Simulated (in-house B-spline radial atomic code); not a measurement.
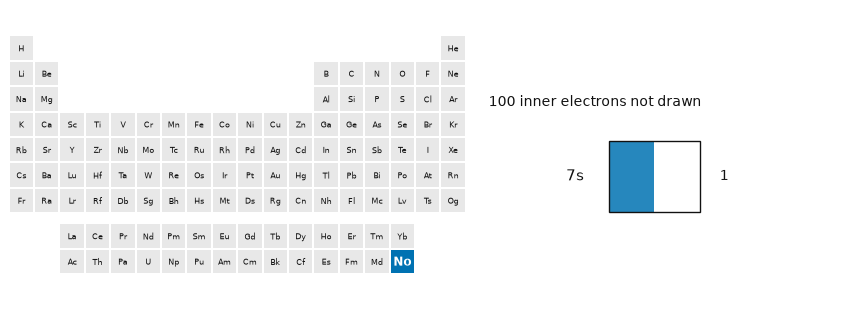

*Left, the place of nobelium in the periodic table; right, the outer shells as the input fills them: a box for each of the 2l + 1 orbitals, shaded by the share of the shell that is filled, with the electron count at the right.*

**No⁺: RPA and GW calculation**

- system: No⁺, configuration [Rn] 5f14 7s1.
- method: RPA, second-order and SOSEX correlation energies and G0W0 (contour deformation) on a scalar-relativistic (spin-free one-electron X2C) mean field, all electrons, B-spline basis (in-house B-spline radial atomic code)

Input file:
```
Z = 102
electrons = 101.0
configuration = [Rn] 5f14 7s1
hamiltonian = x2c
method = bhandhlyp
lmax = 9
rms_radius = 5.8989240695087215
spin_polarised = True
box_radius = 23.78
intervals = 69
ion_configuration = [Rn] 5f14
```

Launched within a batch (the task file carries these settings):
```bash
python <driver script> task.json out
```

The program writes its results to a structured record and prints no log; tables and figures of this report are taken from that record.

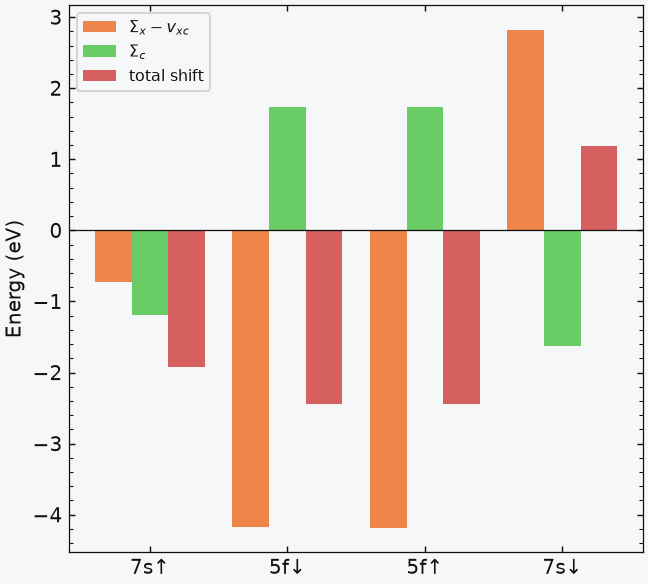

*Parts of the G₀W₀ correction to each level for No⁺ ([Rn] 5f¹⁴ 7s). All-electron spherical atom, scalar X2C, BHandHLYP start, no spin-orbit coupling, Breit or QED terms; computed with a B-spline radial code. The quasi-particle equation is solved at full frequency; levels of low quasi-particle weight Z are left out. Σ columns are in eV, and Σc holds an estimate for the angular momenta beyond the basis.*

G₀W₀ moves the highest occupied level, 7s↑, from −11.17 to −13.09 eV (renormalisation factor Z = 0.95). The empty level 7s↓ goes from −7.84 to −6.65 eV.

| Level | Mean field (eV) | Σx − vxc (eV) | Σc (eV) | Z | G₀W₀ (eV) |
| --- | --- | --- | --- | --- | --- |
| 7s↑ | −11.17 | −0.73 | −1.19 | 0.95 | −13.09 |
| 5f↓ | −16.95 | −4.17 | 1.74 | 0.87 | −19.39 |
| 5f↑ | −16.98 | −4.18 | 1.74 | 0.87 | −19.42 |
| 7s↓ | −7.84 | 2.82 | −1.62 | 0.94 | −6.65 |

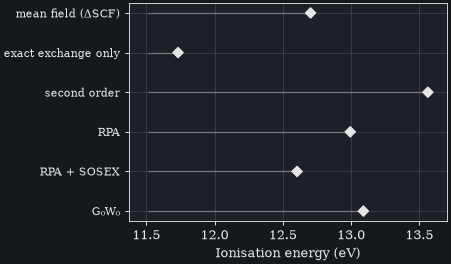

*Ionisation energy of No⁺ ([Rn] 5f¹⁴ 7s → [Rn] 5f¹⁴). Differences of total energies, each species on its own start, beside the G₀W₀ level.*

| Method | Ionisation energy (eV) |
| --- | --- |
| mean field (ΔSCF) | 12.70 |
| exact exchange only | 11.73 |
| second order | 13.56 |
| RPA | 12.99 |
| RPA + SOSEX | 12.60 |
| G₀W₀ | 13.09 |

The values run from 11.73 eV (exact exchange only) to 13.56 eV (second order).

Summary:

```tsv
quantity	value
outcome	converged
mean-field total energy	−36598.40146 hartree
total energy with exact exchange alone	−36588.82385 hartree
exact exchange energy	−582.63931 hartree
RPA correlation, extrapolated in the angular momentum of the empty orbitals	−9.57568 hartree
RPA correlation, as summed	−9.26840 hartree
direct second-order term	−11.06050 hartree
second-order exchange term	2.65632 hartree
SOSEX term	2.48035 hartree
hardware	1 CPU thread, shared host
wall time	36 s
```

Remarks:

Caveats: spin-orbit coupling, Breit and QED terms are absent.
